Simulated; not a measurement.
# TlPd3: a trial structure relaxed, part 2 of 3

Where does TlPd3 go from the start given, Ni3Sn (D0_19) type (P6_3/mmc, No. 194)?

DFT PBE, scalar-relativistic, plane waves, PAW.

## 3. A loose first relaxation

input.yaml reads:

```yaml
crystal:
  lattice:
    - [5.7761690301, 0.0, 0.0]
    - [-2.888084515, 5.0023091166, 0.0]
    - [0.0, 0.0, 4.6362668651]
  atoms:
    - { symbol: Tl, position: [0.3333333333, 0.6666666667, 0.25] }
    - { symbol: Tl, position: [0.6666666667, 0.3333333333, 0.75] }
    - { symbol: Pd, position: [0.833, 0.666, 0.25] }
    - { symbol: Pd, position: [0.167, 0.833, 0.75] }
    - { symbol: Pd, position: [0.334, 0.167, 0.25] }
    - { symbol: Pd, position: [0.167, 0.334, 0.75] }
    - { symbol: Pd, position: [0.833, 0.167, 0.25] }
    - { symbol: Pd, position: [0.666, 0.833, 0.75] }
basis:
  ecutwfc: 420
kpoints:
  mp_grid: { grid: [3, 3, 4] }
hamiltonian:
  xc: pbe
scf:
  occupations: { method: gaussian, width: 0.1 }
  lower_state_search: "off"
output:
  forces: true
  stress: true
  eigenvalues: true
relax:
  adjacent_minimum: "off"
  f_tol: 0.04
  max_steps: 70
  cell: { stress_tol: 0.4 }
```

Run with:

```console
$ dft run input.yaml --threads 1 --pin off --max-ram 2560MiB --backend cpu --events-out ev --progress --plain --runs-dir out
```

Output:

```text
Warning: RAYON_NUM_THREADS=1 ignored (pool sized by the plan → 1); use --threads N
Engine: dft, aarch64-unknown-linux-gnu
Pseudopotentials: kind: paw
Pseudopotential: Tl, paw, valence charge 13, recommended cutoff 420 eV (normal), Tl.paw
Pseudopotential: Pd, paw, valence charge 18, recommended cutoff 420 eV (normal), Pd.paw
Functional definition: PBE
  parameter kappa = 0.804
  parameter beta = 0.06672455060314922
  exchange = pbe_x(kappa = kappa, mu = beta*pi^2/3)
  correlation = pbe_c(beta = beta)
Crystal: 8 atoms, lattice volume = 133.961 Å³
Basis set: ecut = 420 eV, 2619 PW (Γ), exchange–correlation on 80×80×64 points (8 copies of the dense FFT grid, shifted against one another)
Bands: 81, of which v1, the nominal top of the filled ones, is band 67 counted from 1 (66 counted from 0)
Symmetry: 24 space group operations
Space group: P63/mmc (ITA 194), of the structure as read, at distance tolerance 5.1e-5 Å
k-points: 9 of 36
Non-local potential: Tl, projectors of the file, l = 0: 2, l = 1: 2, l = 2: 2, l = 3: 1
Non-local potential: Pd, projectors of the file, l = 0: 2, l = 1: 2, l = 2: 2, l = 3: 1
PAW form: soft (Blöchl's): semilocal exchange-correlation on the pseudo side does not see the compensation charge
PAW one-centre angular grid: Tl, 590 points (default); XC on 64 Gauss nodes
PAW one-centre angular grid: Pd, 590 points (default); XC on 64 Gauss nodes
Initial density: superposition of atomic densities (neutral atoms: chi_scale 0, normalization atom), corrected by the library's trained network
Initial wavefunctions: pseudopotential atomic-orbital guess
Functional: x = pbe(κ = 0.804, μ = 0.2195149727645171), c = pbe(β = 0.06672455060314922)
SCF iter   1: F=—  HF=-64726.828046 eV  |F-HF|=—  |Δ(HF+E_count)|=         —  Δρ=2.89e-3  dr2=3.52e-3  ethr=1.77e-3  ⟨swp⟩=5.2  Hψ=2611  notcnv=0  defer=17
preconditioner: auto → Kerker (q_TF=auto, 2.728 Å⁻¹)  [metal: Δε(μ)=0.018 eV  Ē_g=10.253 eV  σ=0.100 eV  W_gap=0.10  n_scr=46 (ndim 8)  ℏωp=29.8 eV  f_vac=0.000  D(μ)=7.66/eV (n_scr^D=70)]
SCF iter   2: F=—  HF=-64726.830377 eV  |F-HF|=—  |Δ(HF+E_count)|=   2.33e-3  Δρ=1.60e-3  dr2=1.16e-3  ethr=2.63e-6  ⟨swp⟩=2.0  Hψ=1127  notcnv=0  defer=18
SCF iter   3: F=—  HF=-64726.831402 eV  |F-HF|=—  |Δ(HF+E_count)|=   1.02e-3  Δρ=2.23e-4  dr2=6.92e-5  ethr=8.68e-7  ⟨swp⟩=2.1  Hψ=990  notcnv=0  defer=18
SCF iter   4: F=—  HF=-64726.831423 eV  |F-HF|=—  |Δ(HF+E_count)|=   2.18e-5  Δρ=7.83e-5  dr2=9.03e-6  ethr=5.16e-8  ⟨swp⟩=2.2  Hψ=907  notcnv=0  defer=18
SCF iter   5: F=—  HF=-64726.831422 eV  |F-HF|=—  |Δ(HF+E_count)|=   1.33e-6  Δρ=1.64e-5  dr2=3.16e-7  ethr=6.74e-9  ⟨swp⟩=2.2  Hψ=1002  notcnv=0  defer=18
SCF iter   6: F=-64726.831422 eV  HF=-64726.831422 eV  |F-HF|=5.95e-9  |Δ(HF+E_count)|=   1.61e-8  Δρ=4.74e-6  dr2=2.08e-8  ethr=7.46e-11  ⟨swp⟩=8.7  Hψ=2994  notcnv=0
SCF 1 converged in 6 iterations: F = -64726.831422 eV  dr2 = 2.08e-8
relax step   1: F+E_penalty+E_count = -64726.83142206 eV  Δ(F+E_penalty+E_count) = +0.000e0 eV  max|allowed force component| = 4.328e-1 eV/Å  Δτ_max = 0.0000 Å  P = +2.661 GPa  Ω = 133.961 Å³  (6 SCF iters, dr2 threshold 1.00e-7 eV, accepted)
Crystal: 8 atoms, lattice volume = 140.329 Å³
Basis set: ecut = 420 eV, 2739 PW (Γ), exchange–correlation on 80×80×64 points (8 copies of the dense FFT grid, shifted against one another)
Initial density: handed on by an earlier stage of this run
Initial wavefunctions: those handed on with the density
iter 1 solved again at ethr=1.08e-4 eV; its pass at ethr=3.10e-3 eV (dr2=1.44e-1 eV) is discarded
SCF iter   1: F=—  HF=-64726.863794 eV  |F-HF|=—  |Δ(HF+E_count)|=         —  Δρ=1.05e-2  dr2=1.46e-1  ethr=1.08e-4  ⟨swp⟩=1.8  Hψ=3097  notcnv=0
preconditioner: auto → Kerker (q_TF=auto, 2.707 Å⁻¹)  [metal: Δε(μ)=0.077 eV  Ē_g=9.888 eV  σ=0.100 eV  W_gap=0.39  n_scr=46 (ndim 8)  ℏωp=29.1 eV  f_vac=0.000  D(μ)=6.03/eV (n_scr^D=46)]
SCF iter   2: F=—  HF=-64726.840204 eV  |F-HF|=—  |Δ(HF+E_count)|=   2.36e-2  Δρ=5.98e-3  dr2=4.75e-2  ethr=1.08e-4  ⟨swp⟩=1.0  Hψ=729  notcnv=0
SCF iter   3: F=—  HF=-64726.829991 eV  |F-HF|=—  |Δ(HF+E_count)|=   1.02e-2  Δρ=7.54e-4  dr2=1.06e-3  ethr=3.55e-5  ⟨swp⟩=2.0  Hψ=1007  notcnv=0
SCF iter   4: F=—  HF=-64726.830006 eV  |F-HF|=—  |Δ(HF+E_count)|=   1.46e-5  Δρ=3.08e-4  dr2=2.57e-4  ethr=7.92e-7  ⟨swp⟩=1.4  Hψ=766  notcnv=0
SCF iter   5: F=—  HF=-64726.829913 eV  |F-HF|=—  |Δ(HF+E_count)|=   9.29e-5  Δρ=9.44e-5  dr2=2.10e-5  ethr=1.92e-7  ⟨swp⟩=2.4  Hψ=1029  notcnv=0
SCF iter   6: F=—  HF=-64726.829909 eV  |F-HF|=—  |Δ(HF+E_count)|=   4.27e-6  Δρ=3.71e-5  dr2=1.90e-6  ethr=1.57e-8  ⟨swp⟩=2.2  Hψ=1047  notcnv=0
SCF iter   7: F=-64726.829909 eV  HF=-64726.829909 eV  |F-HF|=2.38e-8  |Δ(HF+E_count)|=   2.80e-7  Δρ=8.14e-6  dr2=9.25e-8  ethr=5.97e-10  ⟨swp⟩=5.7  Hψ=2634  notcnv=0
SCF 2 converged in 7 iterations: F = -64726.829909 eV  dr2 = 9.25e-8
relax step   2: F+E_penalty+E_count = -64726.82990856 eV  Δ(F+E_penalty+E_count) = +1.513e-3 eV  max|allowed force component| = 3.195e-1 eV/Å  Δτ_max = 0.0677 Å  P = -2.920 GPa  Ω = 140.329 Å³  energy of the carried Pulay correction = -2.742e-3 eV  (7 SCF iters, dr2 threshold 8.00e-7 eV, accepted)
Crystal: 8 atoms, lattice volume = 136.088 Å³
Basis set: ecut = 420 eV, 2667 PW (Γ), exchange–correlation on 80×80×64 points (8 copies of the dense FFT grid, shifted against one another)
iter 1 solved again at ethr=3.34e-5 eV; its pass at ethr=3.10e-3 eV (dr2=4.48e-2 eV) is discarded
SCF iter   1: F=—  HF=-64726.910498 eV  |F-HF|=—  |Δ(HF+E_count)|=         —  Δρ=5.57e-3  dr2=4.47e-2  ethr=3.34e-5  ⟨swp⟩=1.3  Hψ=3351  notcnv=0
preconditioner: auto → Kerker (q_TF=auto, 2.721 Å⁻¹)  [metal: Δε(μ)=0.039 eV  Ē_g=10.116 eV  σ=0.100 eV  W_gap=0.21  n_scr=46 (ndim 8)  ℏωp=29.5 eV  f_vac=0.000  D(μ)=6.34/eV (n_scr^D=58)]
SCF iter   2: F=—  HF=-64726.903088 eV  |F-HF|=—  |Δ(HF+E_count)|=   7.41e-3  Δρ=2.99e-3  dr2=1.24e-2  ethr=3.33e-5  ⟨swp⟩=1.0  Hψ=729  notcnv=0
SCF iter   3: F=—  HF=-64726.900227 eV  |F-HF|=—  |Δ(HF+E_count)|=   2.86e-3  Δρ=5.30e-4  dr2=5.92e-4  ethr=9.26e-6  ⟨swp⟩=2.0  Hψ=911  notcnv=0
SCF iter   4: F=—  HF=-64726.900155 eV  |F-HF|=—  |Δ(HF+E_count)|=   7.19e-5  Δρ=1.60e-4  dr2=7.00e-5  ethr=4.41e-7  ⟨swp⟩=2.2  Hψ=958  notcnv=0
SCF iter   5: F=—  HF=-64726.900144 eV  |F-HF|=—  |Δ(HF+E_count)|=   1.12e-5  Δρ=4.83e-5  dr2=4.34e-6  ethr=5.22e-8  ⟨swp⟩=2.0  Hψ=977  notcnv=0
SCF iter   6: F=-64726.900143 eV  HF=-64726.900143 eV  |F-HF|=1.74e-7  |Δ(HF+E_count)|=   9.56e-7  Δρ=1.53e-5  dr2=3.20e-7  ethr=5.97e-10  ⟨swp⟩=6.1  Hψ=2815  notcnv=0
SCF 3 converged in 6 iterations: F = -64726.900143 eV  dr2 = 3.20e-7
relax step   3: F+E_penalty+E_count = -64726.90014308 eV  Δ(F+E_penalty+E_count) = -7.023e-2 eV  max|allowed force component| = 3.472e-2 eV/Å  Δτ_max = 0.0286 Å  P = +0.482 GPa  Ω = 136.088 Å³  energy of the carried Pulay correction = -9.303e-4 eV  (6 SCF iters, dr2 threshold 8.00e-7 eV, accepted)
Crystal: 8 atoms, lattice volume = 136.638 Å³
Basis set: ecut = 420 eV, 2691 PW (Γ), exchange–correlation on 80×80×64 points (8 copies of the dense FFT grid, shifted against one another)
iter 1 solved again at ethr=8.96e-7 eV; its pass at ethr=3.10e-3 eV (dr2=1.20e-3 eV) is discarded
SCF iter   1: F=—  HF=-64726.901263 eV  |F-HF|=—  |Δ(HF+E_count)|=         —  Δρ=7.76e-4  dr2=1.37e-3  ethr=8.96e-7  ⟨swp⟩=2.1  Hψ=2812  notcnv=0
preconditioner: auto → Kerker (q_TF=auto, 2.719 Å⁻¹)  [metal: Δε(μ)=0.045 eV  Ē_g=10.091 eV  σ=0.100 eV  W_gap=0.24  n_scr=46 (ndim 8)  ℏωp=29.5 eV  f_vac=0.000  D(μ)=6.53/eV (n_scr^D=58)]
SCF iter   2: F=—  HF=-64726.901083 eV  |F-HF|=—  |Δ(HF+E_count)|=   1.80e-4  Δρ=4.09e-4  dr2=4.27e-4  ethr=8.96e-7  ⟨swp⟩=1.0  Hψ=729  notcnv=0
SCF iter   3: F=—  HF=-64726.900983 eV  |F-HF|=—  |Δ(HF+E_count)|=   9.97e-5  Δρ=8.14e-5  dr2=2.32e-5  ethr=3.18e-7  ⟨swp⟩=2.0  Hψ=917  notcnv=0
SCF iter   4: F=—  HF=-64726.900979 eV  |F-HF|=—  |Δ(HF+E_count)|=   4.60e-6  Δρ=2.85e-5  dr2=1.51e-6  ethr=1.73e-8  ⟨swp⟩=2.0  Hψ=951  notcnv=0
iter 5 did not close the SCF: its close was put off for the readings that it lacked (scf_convergence_deferred on its scf_iter line)
SCF iter   5: F=-64726.900978 eV  HF=-64726.900978 eV  |F-HF|=8.34e-8  |Δ(HF+E_count)|=   3.78e-7  Δρ=9.04e-6  dr2=1.52e-7  ethr=1.13e-9  ⟨swp⟩=2.6  Hψ=1208  notcnv=0
SCF iter   6: F=-64726.900978 eV  HF=-64726.900978 eV  |F-HF|=3.27e-9  |Δ(HF+E_count)|=   2.85e-8  Δρ=2.03e-6  dr2=6.97e-9  ethr=1.14e-10  ⟨swp⟩=1.7  Hψ=1989  notcnv=0
SCF 4 converged in 6 iterations: F = -64726.900978 eV  dr2 = 6.97e-9
relax step   4: F+E_penalty+E_count = -64726.90097817 eV  Δ(F+E_penalty+E_count) = -8.351e-4 eV  max|allowed force component| = 4.811e-3 eV/Å  Δτ_max = 0.0031 Å  P = -0.086 GPa  Ω = 136.638 Å³  energy of the carried Pulay correction = -1.169e-3 eV  (6 SCF iters, dr2 threshold 8.00e-7 eV, accepted)
Initial wavefunctions: pseudopotential atomic-orbital guess (no wavefunctions were taken with the density)
iter 1 solved again at ethr=1.63e-8 eV; its pass at ethr=3.10e-3 eV (dr2=2.19e-5 eV) is discarded
SCF iter   1: F=—  HF=-64726.901968 eV  |F-HF|=—  |Δ(HF+E_count)|=         —  Δρ=1.50e-4  dr2=1.11e-6  ethr=1.63e-8  ⟨swp⟩=3.2  Hψ=4453  notcnv=0
preconditioner: auto → Kerker (q_TF=auto, 2.719 Å⁻¹)  [metal: Δε(μ)=0.044 eV  Ē_g=10.090 eV  σ=0.100 eV  W_gap=0.24  n_scr=46 (ndim 8)  ℏωp=29.5 eV  f_vac=0.000  D(μ)=6.54/eV (n_scr^D=58)]
SCF iter   2: F=—  HF=-64726.902027 eV  |F-HF|=—  |Δ(HF+E_count)|=   5.88e-5  Δρ=7.63e-5  dr2=2.71e-7  ethr=8.28e-10  ⟨swp⟩=3.0  Hψ=1319  notcnv=0
iter 3 did not close the SCF: its close was put off for the readings that it lacked (scf_convergence_deferred on its scf_iter line)
SCF iter   3: F=-64726.902053 eV  HF=-64726.902053 eV  |F-HF|=1.30e-7  |Δ(HF+E_count)|=   2.60e-5  Δρ=5.80e-6  dr2=3.29e-9  ethr=2.02e-10  ⟨swp⟩=2.7  Hψ=1285  notcnv=0
iter 4 did not close the SCF: its close was put off for the readings that it lacked (scf_convergence_deferred on its scf_iter line)
SCF iter   4: F=-64726.902053 eV  HF=-64726.902053 eV  |F-HF|=1.60e-10  |Δ(HF+E_count)|=   1.30e-7  Δρ=6.27e-7  dr2=2.79e-10  ethr=2.45e-12  ⟨swp⟩=2.6  Hψ=1190  notcnv=0
iter 5 did not close the SCF: its close was put off for the readings that it lacked (scf_convergence_deferred on its scf_iter line)
SCF iter   5: F=-64726.902053 eV  HF=-64726.902053 eV  |F-HF|=0.00e0  |Δ(HF+E_count)|=  2.18e-10  Δρ=1.26e-7  dr2=2.58e-11  ethr=1.00e-12  ⟨swp⟩=1.0  Hψ=729  notcnv=0
SCF iter   6: F=-64726.902053 eV  HF=-64726.902053 eV  |F-HF|=1.46e-11  |Δ(HF+E_count)|=  1.46e-11  Δρ=3.13e-8  dr2=2.83e-12  ethr=1.00e-12  ⟨swp⟩=1.6  Hψ=1589  notcnv=0
SCF 5 converged in 6 iterations: F = -64726.902053 eV  dr2 = 2.83e-12
relax step   5: F+E_penalty+E_count = -64726.90205304 eV  Δ(F+E_penalty+E_count) = -1.075e-3 eV  max|allowed force component| = 4.804e-3 eV/Å  Δτ_max = 0.0000 Å  P = -0.097 GPa  Ω = 136.638 Å³  stress off target by 1.25e-1 GPa  SCF on the basis re-selected at this cell (its energy is not comparable with the rows above)  (6 SCF iters)
basis re-selected at this cell: Δ(F+E_penalty+E_count) = -1.075e-3 eV, ΔP = -0.011 GPa vs the last step (what re-selecting the basis moved, of the pressure what is left beyond the Pulay correction that the steps carried, after the strain that the cell walked since its last selection, with what the two solves' SCF thresholds leave and, on support functions, any second-order correction that the steps lacked; it is no measure of the basis error at this ecutwfc). This SCF's stress stands 1.25e-1 GPa from its target on what of the cell is left free (relax.cell.stress_tol is 4.00e-1 GPa) and its largest allowed force component is 4.80e-3 eV/Å (relax.f_tol is 4.00e-2 eV/Å): within both
SCF converged after 6 iterations
Free energy (F): -64726.902053 eV
Harris-Foulkes:  -64726.902053 eV  (|F-HF|=1.46e-11)
Internal energy: -64726.869352 eV  (E = F + TS)
E sigma→0 (E₀):  -64726.885702 eV
Entropy (-TS):   -0.032701 eV (-4.088 meV/atom)
Fermi energy:    17.059355 eV
--- Per-component energies (eV) ---
  E_band       = -881.789021
  E_kinetic    = 3763.320298
  E_local      = -13264.573007  (includes V_loc(G=0)·N_el)
  E_nonlocal   = 1942.480069
  E_hartree    = 5386.100135
  E_xc         = -1470.045809
  E_vxc        = -1550.528566  (∫ρ·V_xc dr)
  E_paw        = -42844.608845  (= ΣΔE_a)
  E_vpaw       = -2544.689254  (= ΣTr[D̂ρ^β])
  E_aug_tail   = 0.001206  (compensation charges beyond the density's cutoff)
  E_ewald      = -18239.543400
  E_smearing   = -0.032701  (= −TS)
  E_closure    = 0.000000  (closes the sum)
  Σ components = -64726.902053   (vs F -64726.902053, Δ=0.00e0)
--- Forces (eV/Å), atoms counted from 1 ---
  atom   1  Tl    -0.00000000     0.00000000     0.00000000
  atom   2  Tl     0.00000000    -0.00000000     0.00000000
  atom   3  Pd     0.00000000     0.00480416     0.00000000
  atom   4  Pd    -0.00416052     0.00240208     0.00000000
  atom   5  Pd    -0.00416052    -0.00240208     0.00000000
  atom   6  Pd    -0.00000000    -0.00480416     0.00000000
  atom   7  Pd     0.00416052    -0.00240208     0.00000000
  atom   8  Pd     0.00416052     0.00240208     0.00000000
  max |Σ_I F_I| component: 8.67e-19 eV/Å
--- Stress (GPa, compression-positive) ---
       -0.125362       0.000000       0.000000
        0.000000      -0.125362       0.000000
        0.000000       0.000000      -0.040231
  P = ⅓ Tr σ = -0.0970 GPa (-0.970 kbar)
--- Band table (eV; the first three rows and the last of 9) ---
  k-point 0: bands = ["-66.6259", "-66.6067", "-66.6067", "-66.6045", "-66.5961", "-66.5961", "-32.4606", "-32.4598", "-32.4214", "-32.4160", "-32.4160", "-32.4020", "-32.4020", "-32.3961", "-32.3961", "-32.3609", "-32.3063", "-32.3063", "-32.2982", "-32.2774", "-32.2774", "-32.2767", "-32.2760", "-32.2760", "5.8408", "5.8772", "5.8772", "5.8832", "5.8832", "5.9245", "5.9245", "5.9297", "6.0646", "6.0646", "8.1016", "10.2246", "12.8546", "13.1383", "13.4464", "13.5102", "13.5102", "13.6278", "13.6278", "14.1345", "14.1345", "14.4944", "14.5201", "14.5201", "14.5866", "14.7484", "14.7803", "14.7803", "14.9810", "14.9810", "15.8582", "15.8582", "16.0112", "16.0112", "16.1619", "16.1619", "16.2005", "16.2005", "16.6916", "16.8729", "17.0047", "17.0550", "17.5822", "17.6630", "18.1785", "18.1785", "19.5635", "19.5635", "21.0239", "23.2230", "23.5831", "24.0593", "24.0593", "24.8218", "25.3255", "25.3255", "27.4984"]
  k-point 1: bands = ["-66.6228", "-66.6077", "-66.6051", "-66.6051", "-66.5977", "-66.5977", "-32.4589", "-32.4560", "-32.4414", "-32.4414", "-32.4195", "-32.4195", "-32.4044", "-32.3545", "-32.3545", "-32.3518", "-32.3074", "-32.3040", "-32.3040", "-32.2997", "-32.2780", "-32.2780", "-32.2761", "-32.2761", "5.8300", "5.8300", "5.8676", "5.8676", "5.8730", "5.9399", "5.9878", "5.9878", "6.0483", "6.0483", "8.5215", "10.0482", "12.7072", "13.1512", "13.4894", "13.6161", "13.6161", "13.7318", "13.7318", "13.8798", "13.8798", "13.9835", "14.1682", "14.1682", "14.7854", "15.1337", "15.1844", "15.1844", "15.6998", "15.6998", "15.7317", "15.8115", "15.8115", "15.8905", "15.8905", "16.0873", "16.0873", "16.5001", "16.5001", "16.5132", "16.9200", "17.0316", "17.6360", "17.6360", "17.7327", "17.8302", "19.1727", "19.1727", "20.5197", "22.1921", "23.3830", "23.3830", "23.8075", "23.8075", "24.6281", "27.2754", "27.9919"]
  k-point 2: bands = ["-66.6152", "-66.6152", "-66.6014", "-66.6014", "-66.6014", "-66.6014", "-32.4558", "-32.4558", "-32.4432", "-32.4432", "-32.4432", "-32.4432", "-32.3539", "-32.3539", "-32.3296", "-32.3296", "-32.3151", "-32.3151", "-32.3151", "-32.3151", "-32.2783", "-32.2783", "-32.2783", "-32.2783", "5.8318", "5.8318", "5.8318", "5.8318", "5.9273", "5.9273", "6.0272", "6.0272", "6.0272", "6.0272", "9.4605", "9.4605", "12.4623", "12.4623", "13.6597", "13.6597", "13.6597", "13.6597", "13.9883", "13.9883", "14.0108", "14.0108", "14.0108", "14.0108", "15.1433", "15.1433", "15.5681", "15.5681", "15.6343", "15.6343", "15.6343", "15.6343", "15.9423", "15.9423", "15.9423", "15.9423", "16.4342", "16.4342", "16.4342", "16.4342", "16.9748", "16.9748", "17.9007", "17.9007", "17.9007", "17.9007", "17.9384", "17.9384", "20.4739", "20.4739", "22.9753", "22.9753", "22.9753", "22.9753", "28.6257", "28.6257", "30.0071"]
  k-point 8: bands = ["-66.6101", "-66.6101", "-66.6065", "-66.6065", "-66.6014", "-66.6014", "-32.4348", "-32.4348", "-32.4272", "-32.4272", "-32.4138", "-32.4138", "-32.3558", "-32.3558", "-32.3407", "-32.3407", "-32.3291", "-32.3291", "-32.3195", "-32.3195", "-32.3034", "-32.3034", "-32.2901", "-32.2901", "5.9177", "5.9177", "5.9440", "5.9440", "5.9809", "5.9809", "5.9821", "5.9821", "6.0170", "6.0170", "10.2005", "10.2005", "12.6248", "12.6248", "13.4942", "13.4942", "13.5851", "13.5851", "13.9861", "13.9861", "14.0034", "14.0034", "14.1268", "14.1268", "14.2357", "14.2357", "14.6107", "14.6107", "15.1221", "15.1221", "15.2431", "15.2431", "15.7576", "15.7576", "15.7987", "15.7987", "16.1955", "16.1955", "16.2162", "16.2162", "16.7318", "16.7318", "16.7588", "16.7588", "17.0987", "17.0987", "21.4440", "21.4440", "22.4141", "22.4141", "23.2704", "23.2704", "27.8254", "27.8254", "27.9107", "27.9107", "28.1184"]
--- Relaxed structure (4 steps of the walk, 4 accepted, 1 SCFs on fresh bases) ---
  F+E_penalty+E_count = -64726.90205304 eV   max|allowed force component| = 4.804e-3 eV/Å   (the final SCF, on the basis selected at the relaxed cell)
  cell:  # Å, volume = 136.6377 Å³
    - [5.799175827661073, -2.898237128200642e-11, 0.0]
    - [-2.899587913805437, 5.022233587781629, 0.0]
    - [0.0, 0.0, 4.6914544375132365]
  atoms:
    - { symbol: Tl, position: [0.3333333333333333, 0.6666666666666666, 0.25] }
    - { symbol: Tl, position: [0.6666666666666669, 0.33333333333333337, 0.7500000000000001] }
    - { symbol: Pd, position: [0.8365978436923984, 0.6731956873847967, 0.25] }
    - { symbol: Pd, position: [0.16340215630760146, 0.8365978436923984, 0.7500000000000001] }
    - { symbol: Pd, position: [0.32680431261520304, 0.16340215630760152, 0.25] }
    - { symbol: Pd, position: [0.16340215630760155, 0.32680431261520304, 0.7500000000000001] }
    - { symbol: Pd, position: [0.8365978436923983, 0.16340215630760152, 0.25] }
    - { symbol: Pd, position: [0.6731956873847971, 0.8365978436923983, 0.7500000000000001] }
```

It took 38 s on 1 thread of Arm Neoverse V1, shared host; peak memory 0.42 GiB.

Relaxation path:

```
step  energy from step 1 (eV/cell)  largest force component (eV/Å)  pressure (GPa)  volume (Å³)
   1                        0.0000                          0.4328            2.66       133.96
   2                        0.0015                          0.3195           -2.92       140.33
   3                       -0.0687                          0.0347            0.48       136.09
   4                       -0.0696                          0.0048           -0.09       136.64
   5                       -0.0706                          0.0048           -0.10       136.64
```

Step 1 is the start. Step 5 repeats the geometry before it on a plane-wave basis chosen anew for that cell, so its energy need not be comparable with the rows above.

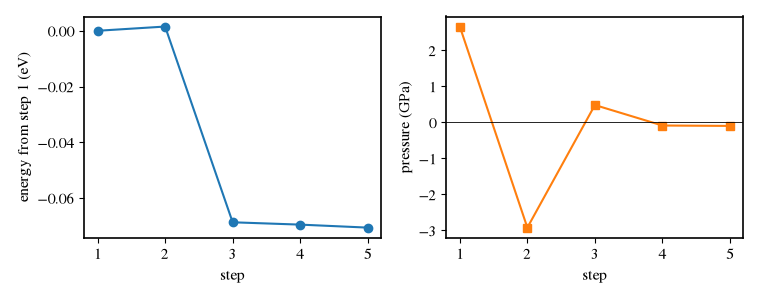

Energy and pressure along the relaxation.

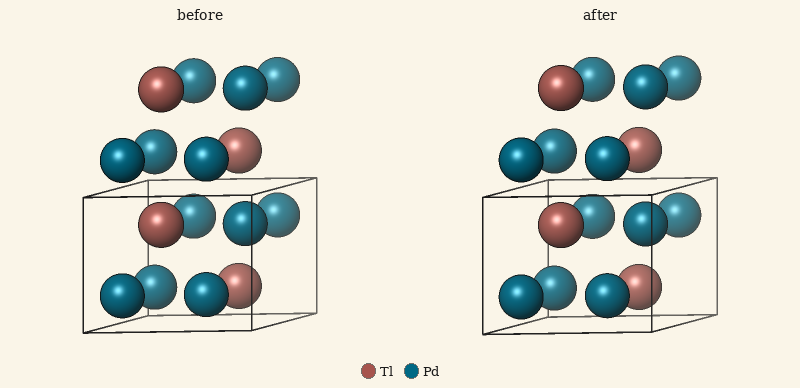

Before and after, at one scale. The change is too small to see at this scale.

|  | before | after | change |
| --- | --- | --- | --- |
| a (Å) | 5.776 | 5.799 | +0.4 % |
| b (Å) | 5.776 | 5.799 | +0.4 % |
| c (Å) | 4.636 | 4.691 | +1.2 % |
| volume (Å³/atom) | 16.75 | 17.08 | +2.0 % |
| shortest distance (Å) | 2.854 | 2.843 | -0.4 % |
| space group (0.01 Å) | P6_3/mmc | P6_3/mmc | same |

The run keeps the 24 symmetry operations of the start, so it could not have lowered the symmetry.

[end of part 2 of 3]
